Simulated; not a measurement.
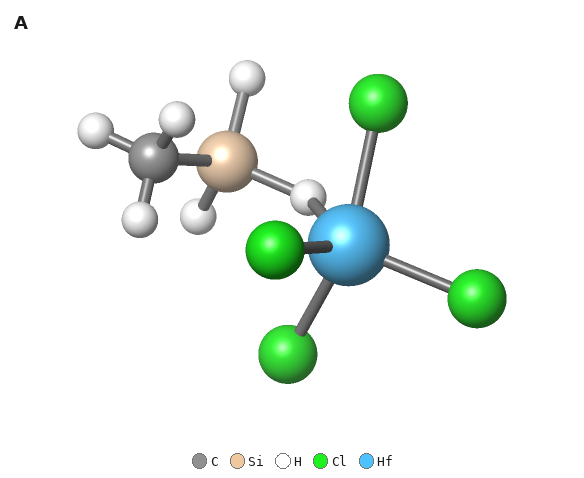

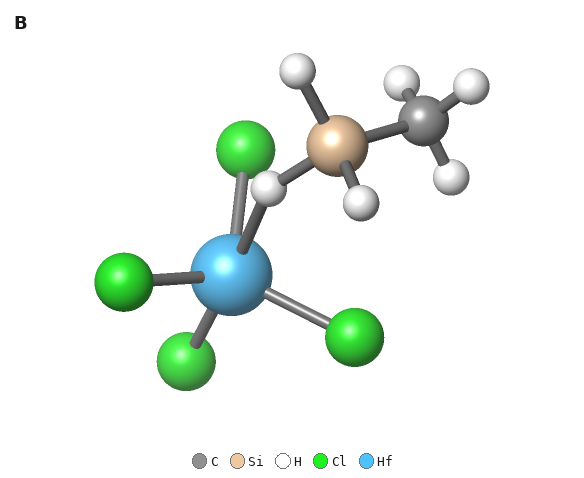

2 stationary structures of one formula. Charge 0, singlet. Geometries: PBE-D4/def2-SVP. Electronic energies: PBE-D4/def2-SVP, without zero-point energy. No frequency run is at hand to confirm each as a minimum.

Question: Rank them by energy, lowest first.

Answer: B is lowest; A lies 0.303 eV above it.

Time and hardware: of two timed runs behind this, the shorter took 18 s of wall time and the longer 68 s, on one NVIDIA H100 GPU, with 4 threads (processor not recorded). Some shared GPUs; development build.
